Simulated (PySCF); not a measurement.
## C₉H₁₀: excited-state calculation

System: C₉H₁₀.
Method: TDDFT B3LYP/def2-SVPD, vertical, IEF-PCM chloroform (non-equilibrium linear response), core orbitals frozen in the response (PySCF 2.14.0).

The geometry comes from this level: PBE0-D3(BJ)/def2-SVP. It belongs to a series of runs on one base structure; here: solvent chloroform.

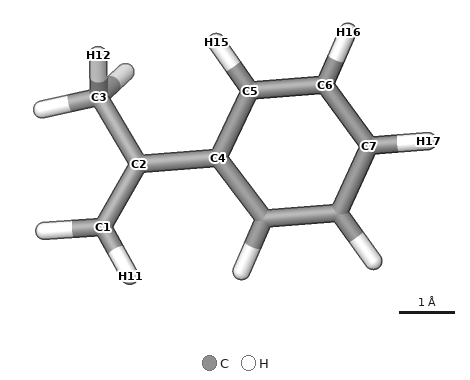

Figure 1. The structure (stick view, seen at a tilt; atoms are numbered from 1 in the order of the input). Bond lengths as drawn: C–C 1.34 to 1.50 Å and C–H 1.09 to 1.10 Å.

The input:
```
{"job": {"kind": "uv", "xc": "B3LYP", "basis": "def2-SVPD", "solvent": "chloroform", "nstates": 6, "ntriplets": 0}, "charge": 0, "multiplicity": 1}
C     -1.889129    -1.059500     1.386562
C     -1.449536    -0.413806     0.294641
C     -2.414688     0.076166    -0.747050
C     -0.007030    -0.141507     0.076255
C      0.413018     0.938553    -0.715934
C      1.766159     1.207886    -0.909519
C      2.735028     0.394628    -0.326711
C      2.335660    -0.694562     0.448329
C      0.984567    -0.959883     0.642514
H     -2.953061    -1.268488     1.523685
H     -1.214360    -1.380777     2.183114
H     -2.453149     1.177644    -0.772353
H     -2.119395    -0.256207    -1.755061
H     -3.431752    -0.284509    -0.542759
H     -0.327842     1.591848    -1.180349
H      2.064277     2.061358    -1.523411
H      3.796351     0.601437    -0.483032
H      3.085012    -1.351809     0.896356
H      0.688149    -1.834356     1.225475
```

The first line tells a small driver script what to run in PySCF; the rest is the geometry in Å.

Run as:
```bash
OMP_NUM_THREADS=1 python <driver script> task.json out
```

Log:
```
coarse grid: 15976 points
cycle   1  E = -348.6066677450  dE =  1.114e+00  |g| = 4.358e-01  |ddm| = 2.877e+01
cycle   2  E = -348.6036092818  dE =  3.058e-03  |g| = 4.593e-01  |ddm| = 6.864e+00
cycle   3  E = -348.6622031624  dE = -5.859e-02  |g| = 4.038e-02  |ddm| = 2.567e+00
cycle   4  E = -348.6621698768  dE =  3.329e-05  |g| = 4.048e-02  |ddm| = 2.921e-01
cycle   5  E = -348.6626174019  dE = -4.475e-04  |g| = 5.627e-03  |ddm| = 1.597e-01
cycle   6  E = -348.6626255180  dE = -8.116e-06  |g| = 1.046e-03  |ddm| = 3.142e-02
final grid: 154592 points
cycle   7  E = -348.7360988104  dE = -5.760e-05  |g| = 5.782e-03  |ddm| = 3.563e-01
cycle   8  E = -348.7360968668  dE =  1.944e-06  |g| = 6.430e-03  |ddm| = 9.670e-02
cycle   9  E = -348.7361081495  dE = -1.128e-05  |g| = 6.641e-04  |ddm| = 4.093e-02
cycle  10  E = -348.7361082484  dE = -9.884e-08  |g| = 2.873e-04  |ddm| = 2.823e-03
cycle  11  E = -348.7361082696  dE = -2.120e-08  |g| = 7.292e-05  |ddm| = 1.091e-03
cycle  12  E = -348.7361082708  dE = -1.246e-09  |g| = 2.563e-05  |ddm| = 4.757e-04
cycle  13  E = -348.7361082710  dE = -1.705e-10  |g| = 4.009e-06  |ddm| = 1.155e-04
```

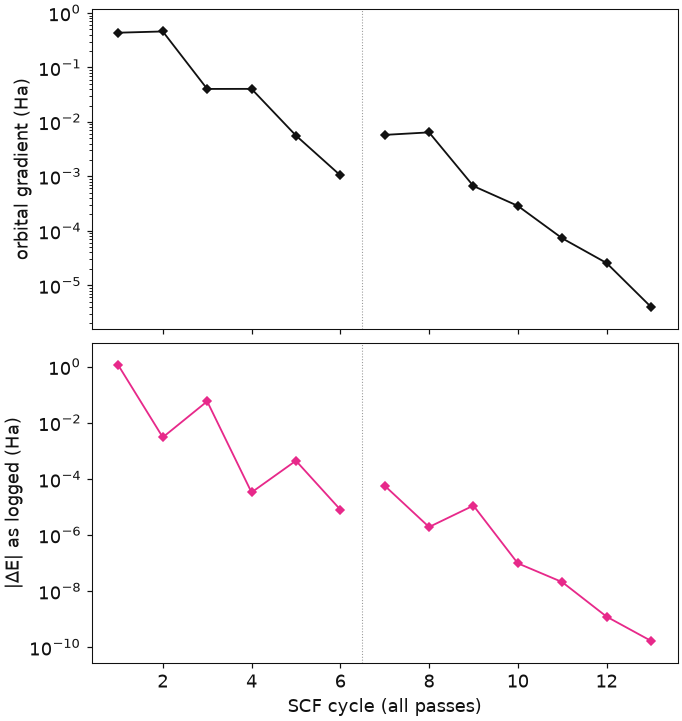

Figure 2. Convergence of the self-consistent field: orbital gradient and size of the energy change against the SCF cycle. The dotted line marks the change from a coarse to the final integration grid. The first 6 cycles use a coarse grid, the final grid takes over at cycle 7, and the field converges after 13 cycles in all.

```
converged SCF energy = -348.7361082710

Static polarisability (au): isotropic 140.240, principal 84.294 147.126 189.301

Singlet excitations
state   eV       nm        f      main configurations
  1   4.8392    256.2   0.31556   H->L 0.76, H->L+1 0.15
  2   4.9057    252.7   0.10251   H->L+1 0.40, H-1->L 0.38, H->L 0.20
  3   5.6748    218.5   0.18952   H-1->L 0.48, H->L+1 0.41
  4   6.0607    204.6   0.01791   H-2->L 0.72, H->L+3 0.19
  5   6.1259    202.4   0.00613   H->L+2 0.97
  6   6.3361    195.7   0.33222   H-1->L+1 0.70, H->L+3 0.26
```

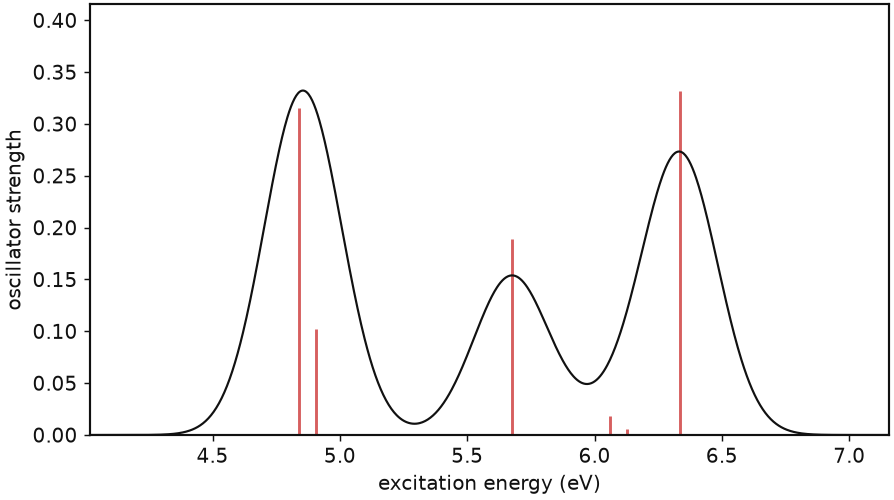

Figure 3. Computed excitations as sticks (degenerate states added up, dark ones marked on the axis), with a Gaussian envelope of 0.35 eV full width at half maximum, scaled to the tallest. Of the 6 states the lowest lies at 4.84 eV (f = 0.316); the strongest line is at 6.34 eV, or 196 nm (f = 0.332).

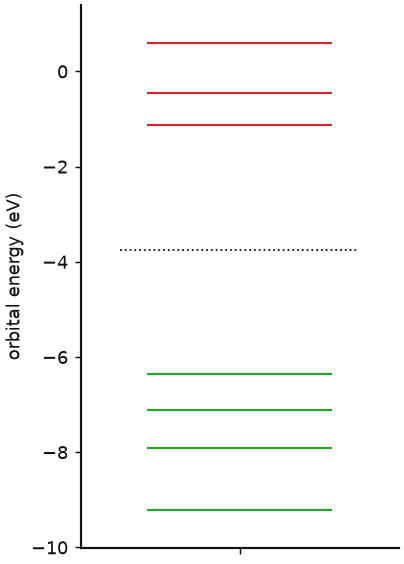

Figure 4. Orbital energies near the frontier; the dotted line parts filled from empty levels, and levels within 0.02 eV of each other stand side by side. Highest filled −6.37 eV, lowest empty −1.12 eV, 5.25 eV apart.

Key numbers:

```tsv
quantity	value
outcome	converged
total energy	−348.736108 hartree
HOMO	−6.37 eV
LUMO	−1.12 eV
dipole moment	0.43 D
mean polarisability	140.24 a.u.
lowest excitation	4.84 eV
hardware	1 CPU thread, shared host
wall time	2.1 min
peak memory	1.3 GiB
```

Hardware: one thread of Intel Xeon at 2.5 GHz. The machine was shared with other jobs.
